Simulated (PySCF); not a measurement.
# NaHg: basis, grid and Hamiltonian

Aim: see how much the energy and properties of NaHg depend on the numerical set-up.

Program: PySCF 2.14.0. Level of theory: each script names its method and basis. These are calculated values, not measurements.

6 further runs of the same task are left out: 6 that didn't finish.

## Step 1: The system as given

NaHg: 2 atoms, charge 0, spin multiplicity 2.

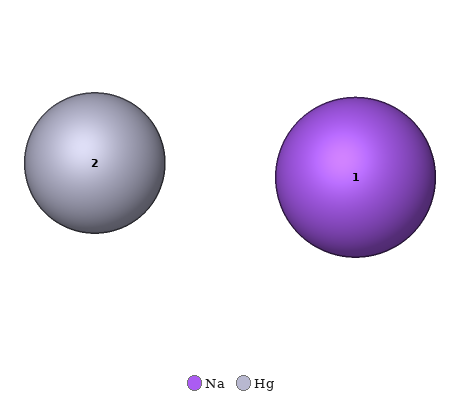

The starting geometry (sodium purple, mercury light grey); atoms are numbered from 1 in the order of the file.

## Step 2: Base script

input.py

```python
from pyscf import gto, scf, mcscf

mol = gto.M(
    atom='Na 0 0 0; Hg 0 0 2.803',
    basis='def2-svp',
    ecp={'Hg': 'def2-svp'},
    charge=0,
    spin=1,
    verbose=4,
)
mf = scf.ROHF(mol)
mf.kernel()
mc = mcscf.CASSCF(mf, 5, 5)
mc.kernel()
mc.analyze()
mf.dip_moment()
print('orbital energies (hartree):', mf.mo_energy[..., max(0, mol.nelec[1]-3):mol.nelec[0]+3].round(4))
```

On the command line:

```bash
$ OMP_NUM_THREADS=1 python input.py
```

Its log is not repeated here.

Base result: E(SCF) = -314.327835 Eh, 10 cycles, E(CAS) − E(SCF) = -0.01957 Eh, μ = 2.00 D (of the SCF density).

The bond length is a typed value, not an optimised one.

## Step 3: Def2-tzvp

Edit 1 changes basis set: def2-svp → def2-tzvp.

Edit input.py of step 2 so:

```diff
@@ -4,4 +4,4 @@
     atom='Na 0 0 0; Hg 0 0 2.803',
-    basis='def2-svp',
-    ecp={'Hg': 'def2-svp'},
+    basis='def2-tzvp',
+    ecp={'Hg': 'def2-tzvp'},
     charge=0,
```

On the command line:

```bash
$ OMP_NUM_THREADS=1 python input.py
```

Standard output:

```text
[lines on the frontier levels of each cycle are left out]
PySCF version 2.14.0

[INPUT] verbose = 4
[INPUT] num. atoms = 2
[INPUT] num. electrons = 31
[INPUT] charge = 0
[INPUT] spin (= nelec alpha-beta = 2S) = 1
[INPUT] symmetry False subgroup None
[INPUT] Mole.unit = angstrom
[INPUT] Symbol           X                Y                Z      unit          X                Y                Z       unit  Magmom
[INPUT]  1 Na     0.000000000000   0.000000000000   0.000000000000 AA    0.000000000000   0.000000000000   0.000000000000 Bohr   0.0
[INPUT]  2 Hg     0.000000000000   0.000000000000   2.803000000000 AA    0.000000000000   0.000000000000   5.296902327156 Bohr   0.0

nuclear repulsion = 41.5337090268998
number of shells = 27
number of NR pGTOs = 122
number of NR cGTOs = 75
basis = def2-tzvp
ecp = {'Hg': 'def2-tzvp'}

******** <class 'pyscf.scf.rohf.ROHF'> ********
method = ROHF
initial guess = minao
damping factor = 0
level_shift factor = 0
DIIS = <class 'pyscf.scf.diis.CDIIS'>
diis_start_cycle = 1
diis_space = 8
diis_damp = 0
SCF conv_tol = 1e-09
SCF conv_tol_grad = None
SCF max_cycles = 50
direct_scf = True
direct_scf_tol = 1e-13
num. doubly occ = 15  num. singly occ = 1
Set gradient conv threshold to 3.16228e-05
init E= -295.335251186798
cycle= 1 E= -313.918679645272  delta_E= -18.6  |g|= 1.83  |ddm|= 7.17
cycle= 2 E= -314.114363895947  delta_E= -0.196  |g|= 1.26  |ddm|= 2.55
cycle= 3 E= -314.386599616752  delta_E= -0.272  |g|= 0.12  |ddm|= 1.03
cycle= 4 E= -314.391460281732  delta_E= -0.00486  |g|= 0.0308  |ddm|= 0.347
cycle= 5 E= -314.392130031877  delta_E= -0.00067  |g|= 0.015  |ddm|= 0.106
cycle= 6 E= -314.392353316133  delta_E= -0.000223  |g|= 0.00445  |ddm|= 0.0958
cycle= 7 E= -314.392376944633  delta_E= -2.36e-05  |g|= 0.00156  |ddm|= 0.0271
cycle= 8 E= -314.392378463355  delta_E= -1.52e-06  |g|= 0.000256  |ddm|= 0.004
cycle= 9 E= -314.392378541627  delta_E= -7.83e-08  |g|= 6.29e-05  |ddm|= 0.000828
cycle= 10 E= -314.392378548067  delta_E= -6.44e-09  |g|= 1.76e-05  |ddm|= 0.000266
cycle= 11 E= -314.392378548631  delta_E= -5.65e-10  |g|= 6.71e-06  |ddm|= 8.15e-05
Extra cycle  E= -314.392378548697  delta_E= -6.58e-11  |g|= 3.23e-06  |ddm|= 2.19e-05
converged SCF energy = -314.392378548697

******** <class 'pyscf.mcscf.mc1step.CASSCF'> ********
CAS (3e+2e, 5o), ncore = 13, nvir = 57
max_cycle_macro = 50
max_cycle_micro = 4
conv_tol = 1e-07
conv_tol_grad = None
orbital rotation max_stepsize = 0.02
orbital rotation threshold for CI restart = 0.01
augmented hessian ah_max_cycle = 30
augmented hessian ah_conv_tol = 1e-12
augmented hessian ah_linear dependence = 1e-14
augmented hessian ah_level shift = 1e-08
augmented hessian ah_start_tol = 2.5
augmented hessian ah_start_cycle = 3
augmented hessian ah_grad_trust_region = 3
kf_trust_region = 3
kf_interval = 4
ci_response_space = 4
ci_grad_trust_region = 3
with_dep4 0
natorb = False
canonicalization = True
sorting_mo_energy = False
ao2mo_level = 2
internal_rotation = False
******** <class 'pyscf.fci.direct_spin1.FCISolver'> ********
max. cycles = 50
conv_tol = 1e-08
davidson only = False
linear dependence = 1e-12
level shift = 0.001
max iter space = 12
nroots = 1
pspace_size = 400
spin = None
CASCI E = -314.394577231050  S^2 = 0.7500000
Set conv_tol_grad to 0.000316228
macro iter   1 ( 21 JK    4 micro), CASSCF E = -314.411286633603  dE = -1.67094026e-02  S^2 = 0.7500000
               |grad[o]|=0.00584  |grad[c]|=0.0259  |ddm|=0.0459  |maxRot[o]|=  0.3
macro iter   2 ( 17 JK    4 micro), CASSCF E = -314.415873782603  dE = -4.58714900e-03  S^2 = 0.7500000
               |grad[o]|=0.0171  |grad[c]|=0.0164  |ddm|=0.0123  |maxRot[o]|=0.171
macro iter   3 ( 17 JK    4 micro), CASSCF E = -314.416047240109  dE = -1.73457505e-04  S^2 = 0.7500000
               |grad[o]|=0.00983  |grad[c]|=0.0046  |ddm|=0.00272  |maxRot[o]|=0.0347
macro iter   4 ( 13 JK    4 micro), CASSCF E = -314.416062112096  dE = -1.48719873e-05  S^2 = 0.7500000
               |grad[o]|=0.00113  |grad[c]|=0.000776  |ddm|=0.00108  |maxRot[o]|=0.0164
macro iter   5 (  9 JK    2 micro), CASSCF E = -314.416062840129  dE = -7.28033172e-07  S^2 = 0.7500000
               |grad[o]|=0.000279  |grad[c]|=0.000143  |ddm|=0.000251  |maxRot[o]|=0.00351
macro iter   6 (  1 JK    1 micro), CASSCF E = -314.416062840200  dE = -7.03721525e-11  S^2 = 0.7500000
               |grad[o]|=2.66e-05  |grad[c]|=8.74e-06  |ddm|=4.74e-06  |maxRot[o]|=    0
1-step CASSCF converged in   6 macro ( 78 JK  19 micro) steps
CASSCF canonicalization
Density matrix diagonal elements [1.99026773 1.95372206 0.99940477 0.02830272 0.02830272]
CASSCF energy = -314.416062840200
CASCI E = -314.416062840200  E(CI) = -5.41725917468528  S^2 = 0.7500000
Natural occ [1.99026773 1.95376783 0.999359   0.02830272 0.02830272]
Natural orbital (expansion on meta-Lowdin AOs) in CAS space

WARN: Weak orthogonality for localized orbitals 5.054635527366526e-09

               #1        #2        #3        #4        #5
0 Na 1s          0.00000  -0.00049  -0.00096   0.00000  -0.00000
0 Na 2s         -0.00000   0.00367   0.00800  -0.00000   0.00000
0 Na 3s          0.00000  -0.22946  -0.94412   0.00000  -0.00000
0 Na 4s          0.00000   0.00790   0.01085   0.00000  -0.00000
0 Na 5s         -0.00000  -0.01199  -0.01182  -0.00000   0.00000
0 Na 2px        -0.00000   0.00000  -0.00000  -0.00069   0.00018
0 Na 2py         0.00000  -0.00000   0.00000  -0.00018  -0.00069
0 Na 2pz        -0.00000   0.00038  -0.00045  -0.00000   0.00000
0 Na 3px        -0.00000   0.00000  -0.00000   0.11187  -0.02882
0 Na 3py         0.00000  -0.00000   0.00000   0.02890   0.11220
0 Na 3pz        -0.00000   0.00536   0.07148  -0.00000   0.00000
0 Na 4px        -0.00000   0.00000   0.00000   0.01860  -0.00479
0 Na 4py         0.00000  -0.00000  -0.00000   0.00476   0.01850
0 Na 4pz        -0.00000  -0.00655  -0.00892  -0.00000   0.00000
0 Na 5px        -0.00000   0.00000  -0.00000   0.00969  -0.00250
0 Na 5py         0.00000  -0.00000   0.00000   0.00270   0.01044
0 Na 5pz         0.00000   0.00148   0.05048   0.00000  -0.00000
0 Na 3dxy       -0.00320  -0.00000   0.00000   0.00000  -0.00000
0 Na 3dyz       -0.00000   0.00000  -0.00000  -0.04243  -0.16472
0 Na 3dz^2      -0.00000   0.01031  -0.04203  -0.00000   0.00000
0 Na 3dxz        0.00000  -0.00000   0.00000  -0.16367   0.04216
0 Na 3dx2-y2    -0.00079  -0.00000   0.00000   0.00000  -0.00000
0 Na 4dxy       -0.00057  -0.00000   0.00000  -0.00000   0.00000
0 Na 4dyz       -0.00000  -0.00000   0.00000   0.00122   0.00472
0 Na 4dz^2       0.00000   0.00152   0.00330   0.00000  -0.00000
0 Na 4dxz       -0.00000   0.00000  -0.00000   0.00461  -0.00119
0 Na 4dx2-y2    -0.00001   0.00000   0.00000  -0.00000   0.00000
[... 154 lines left out ...]

 ** Mulliken pop on meta-lowdin orthogonal AOs  **
 ** Mulliken pop  **
pop of  0 Na 1s           2.00000
pop of  0 Na 2s           1.99975
pop of  0 Na 3s           1.01837
pop of  0 Na 4s           0.00057
pop of  0 Na 5s           0.00386
pop of  0 Na 2px          1.99997
pop of  0 Na 2py          1.99997
pop of  0 Na 2pz          1.99941
pop of  0 Na 3px          0.00297
pop of  0 Na 3py          0.00178
pop of  0 Na 3pz          0.01639
pop of  0 Na 4px          0.00014
pop of  0 Na 4py          0.00017
pop of  0 Na 4pz          0.00182
pop of  0 Na 5px          0.00237
pop of  0 Na 5py          0.00045
pop of  0 Na 5pz          0.02338
pop of  0 Na 3dxy         0.00002
pop of  0 Na 3dyz         0.00479
pop of  0 Na 3dz^2        0.01949
pop of  0 Na 3dxz         0.01269
pop of  0 Na 3dx2-y2      0.00054
pop of  0 Na 4dxy         0.00000
pop of  0 Na 4dyz         0.00001
pop of  0 Na 4dz^2        0.00072
pop of  0 Na 4dxz         0.00002
pop of  0 Na 4dx2-y2      0.00000
pop of  0 Na 5dxy         0.00003
pop of  0 Na 5dyz         0.00167
pop of  0 Na 5dz^2        0.00372
pop of  0 Na 5dxz         0.00249
pop of  0 Na 5dx2-y2      0.00017
pop of  1 Hg 5s           1.77731
pop of  1 Hg 6s           1.87324
pop of  1 Hg 7s           0.01781
pop of  1 Hg 8s           0.04933
pop of  1 Hg 9s           0.16287
pop of  1 Hg 10s          0.00300
pop of  1 Hg 5px          0.00882
pop of  1 Hg 5py          0.00882
pop of  1 Hg 5pz          0.01053
pop of  1 Hg 6px          0.36832
pop of  1 Hg 6py          0.36829
pop of  1 Hg 6pz          0.37001
pop of  1 Hg 7px          1.61372
pop of  1 Hg 7py          1.61353
pop of  1 Hg 7pz          1.59079
pop of  1 Hg 8px          0.02177
pop of  1 Hg 8py          0.02194
pop of  1 Hg 8pz          0.02445
pop of  1 Hg 9px          0.00969
pop of  1 Hg 9py          0.00967
pop of  1 Hg 9pz          0.00632
pop of  1 Hg 5dxy         0.99070
pop of  1 Hg 5dyz         1.00086
pop of  1 Hg 5dz^2        1.00545
pop of  1 Hg 5dxz         0.97106
pop of  1 Hg 5dx2-y2      0.98111
pop of  1 Hg 6dxy         0.01107
pop of  1 Hg 6dyz         0.00006
pop of  1 Hg 6dz^2        0.00003
pop of  1 Hg 6dxz         0.79437
pop of  1 Hg 6dx2-y2      0.78553
pop of  1 Hg 7dxy         0.97817
pop of  1 Hg 7dyz         0.98378
pop of  1 Hg 7dz^2        0.99379
pop of  1 Hg 7dxz         0.22481
pop of  1 Hg 7dx2-y2      0.22992
pop of  1 Hg 5f-3         0.00000
pop of  1 Hg 5f-2         0.00024
pop of  1 Hg 5f-1         0.00001
pop of  1 Hg 5f+0         0.00023
pop of  1 Hg 5f+1         0.00000
pop of  1 Hg 5f+2         0.00040
pop of  1 Hg 5f+3         0.00040
 ** Mulliken atomic charges  **
charge of    0Na =     -0.11776
charge of    1Hg =      0.11776
Mulliken spin population analysis on meta-Lowdin AOs:

WARN: Weak orthogonality for localized orbitals 5.054635527366526e-09

 ** Mulliken pop on meta-lowdin orthogonal AOs  **
 ** Mulliken pop  **
pop of  0 Na 1s           0.00000
pop of  0 Na 2s           0.00006
pop of  0 Na 3s           0.89415
pop of  0 Na 4s           0.00012
pop of  0 Na 5s           0.00014
pop of  0 Na 2px         -0.00000
pop of  0 Na 2py         -0.00000
pop of  0 Na 2pz          0.00000
pop of  0 Na 3px          0.00000
pop of  0 Na 3py          0.00000
pop of  0 Na 3pz          0.00511
pop of  0 Na 4px          0.00000
pop of  0 Na 4py          0.00000
pop of  0 Na 4pz          0.00008
pop of  0 Na 5px          0.00000
pop of  0 Na 5py          0.00000
pop of  0 Na 5pz          0.00255
pop of  0 Na 3dxy         0.00000
pop of  0 Na 3dyz         0.00000
pop of  0 Na 3dz^2        0.00176
pop of  0 Na 3dxz         0.00000
pop of  0 Na 3dx2-y2      0.00000
pop of  0 Na 4dxy         0.00000
pop of  0 Na 4dyz         0.00000
pop of  0 Na 4dz^2        0.00001
pop of  0 Na 4dxz         0.00000
pop of  0 Na 4dx2-y2      0.00000
pop of  0 Na 5dxy         0.00000
pop of  0 Na 5dyz         0.00000
pop of  0 Na 5dz^2        0.00013
pop of  0 Na 5dxz         0.00000
pop of  0 Na 5dx2-y2      0.00000
pop of  1 Hg 5s           0.00004
pop of  1 Hg 6s           0.05927
pop of  1 Hg 7s           0.01293
pop of  1 Hg 8s           0.00143
pop of  1 Hg 9s           0.00030
pop of  1 Hg 10s          0.00013
pop of  1 Hg 5px          0.00000
pop of  1 Hg 5py          0.00000
pop of  1 Hg 5pz          0.00107
pop of  1 Hg 6px          0.00000
pop of  1 Hg 6py          0.00000
pop of  1 Hg 6pz          0.00208
pop of  1 Hg 7px          0.00000
pop of  1 Hg 7py         -0.00000
pop of  1 Hg 7pz          0.00110
pop of  1 Hg 8px          0.00000
pop of  1 Hg 8py          0.00000
pop of  1 Hg 8pz          0.01566
pop of  1 Hg 9px          0.00000
pop of  1 Hg 9py          0.00000
pop of  1 Hg 9pz          0.00001
pop of  1 Hg 5dxy         0.00060
pop of  1 Hg 5dyz         0.00000
pop of  1 Hg 5dz^2        0.00000
pop of  1 Hg 5dxz         0.00002
pop of  1 Hg 5dx2-y2      0.00000
pop of  1 Hg 6dxy         0.00002
pop of  1 Hg 6dyz         0.00000
pop of  1 Hg 6dz^2        0.00000
pop of  1 Hg 6dxz         0.00002
pop of  1 Hg 6dx2-y2     -0.00000
pop of  1 Hg 7dxy         0.00119
pop of  1 Hg 7dyz        -0.00000
pop of  1 Hg 7dz^2        0.00000
pop of  1 Hg 7dxz         0.00001
pop of  1 Hg 7dx2-y2      0.00000
pop of  1 Hg 5f-3         0.00000
pop of  1 Hg 5f-2         0.00000
pop of  1 Hg 5f-1         0.00000
pop of  1 Hg 5f+0         0.00000
pop of  1 Hg 5f+1         0.00000
pop of  1 Hg 5f+2         0.00000
pop of  1 Hg 5f+3         0.00000
 ** Mulliken atomic charges  **
charge of    0Na =     10.09588
charge of    1Hg =     19.90412
spop of 0 Na 1s         0.00000
spop of 0 Na 2s         0.00006
spop of 0 Na 3s         0.89415
spop of 0 Na 4s         0.00012
spop of 0 Na 5s         0.00014
spop of 0 Na 2px       -0.00000
spop of 0 Na 2py       -0.00000
spop of 0 Na 2pz        0.00000
spop of 0 Na 3px        0.00000
spop of 0 Na 3py        0.00000
spop of 0 Na 3pz        0.00511
spop of 0 Na 4px        0.00000
spop of 0 Na 4py        0.00000
spop of 0 Na 4pz        0.00008
spop of 0 Na 5px        0.00000
spop of 0 Na 5py        0.00000
spop of 0 Na 5pz        0.00255
spop of 0 Na 3dxy       0.00000
spop of 0 Na 3dyz       0.00000
spop of 0 Na 3dz^2      0.00176
spop of 0 Na 3dxz       0.00000
spop of 0 Na 3dx2-y2    0.00000
spop of 0 Na 4dxy       0.00000
spop of 0 Na 4dyz       0.00000
spop of 0 Na 4dz^2      0.00001
spop of 0 Na 4dxz       0.00000
spop of 0 Na 4dx2-y2    0.00000
spop of 0 Na 5dxy       0.00000
spop of 0 Na 5dyz       0.00000
spop of 0 Na 5dz^2      0.00013
spop of 0 Na 5dxz       0.00000
spop of 0 Na 5dx2-y2    0.00000
spop of 1 Hg 5s         0.00004
spop of 1 Hg 6s         0.05927
spop of 1 Hg 7s         0.01293
spop of 1 Hg 8s         0.00143
spop of 1 Hg 9s         0.00030
spop of 1 Hg 10s        0.00013
spop of 1 Hg 5px        0.00000
spop of 1 Hg 5py        0.00000
spop of 1 Hg 5pz        0.00107
spop of 1 Hg 6px        0.00000
spop of 1 Hg 6py        0.00000
spop of 1 Hg 6pz        0.00208
spop of 1 Hg 7px        0.00000
spop of 1 Hg 7py       -0.00000
spop of 1 Hg 7pz        0.00110
spop of 1 Hg 8px        0.00000
spop of 1 Hg 8py        0.00000
spop of 1 Hg 8pz        0.01566
spop of 1 Hg 9px        0.00000
spop of 1 Hg 9py        0.00000
spop of 1 Hg 9pz        0.00001
spop of 1 Hg 5dxy       0.00060
spop of 1 Hg 5dyz       0.00000
spop of 1 Hg 5dz^2      0.00000
spop of 1 Hg 5dxz       0.00002
spop of 1 Hg 5dx2-y2    0.00000
spop of 1 Hg 6dxy       0.00002
spop of 1 Hg 6dyz       0.00000
spop of 1 Hg 6dz^2      0.00000
spop of 1 Hg 6dxz       0.00002
spop of 1 Hg 6dx2-y2   -0.00000
spop of 1 Hg 7dxy       0.00119
spop of 1 Hg 7dyz      -0.00000
spop of 1 Hg 7dz^2      0.00000
spop of 1 Hg 7dxz       0.00001
spop of 1 Hg 7dx2-y2    0.00000
spop of 1 Hg 5f-3       0.00000
spop of 1 Hg 5f-2       0.00000
spop of 1 Hg 5f-1       0.00000
spop of 1 Hg 5f+0       0.00000
spop of 1 Hg 5f+1       0.00000
spop of 1 Hg 5f+2       0.00000
spop of 1 Hg 5f+3       0.00000
Mulliken atomic spins:
spin of  0Na =      0.90412
spin of  1Hg =      0.09588
Dipole moment(X, Y, Z, Debye):  0.00000, -0.00000,  1.70218
orbital energies (hartree): [-0.6262 -0.6262 -0.3586 -0.0636  0.0272  0.0272  0.0387]
```

Run time: 11 s. Hardware: 1 thread of Arm Neoverse N1, shared host; peak memory 0.18 GiB.

This run: E(SCF) = -314.392379 Eh, 11 cycles, E(CAS) − E(SCF) = -0.02368 Eh, μ = 1.70 D (of the SCF density).

Natural occupations of the active orbitals: 1.99, 1.95, 1.00, 0.03, 0.03. All lie within 0.1 of a whole number.

(Part 1 of 3 ends here.)
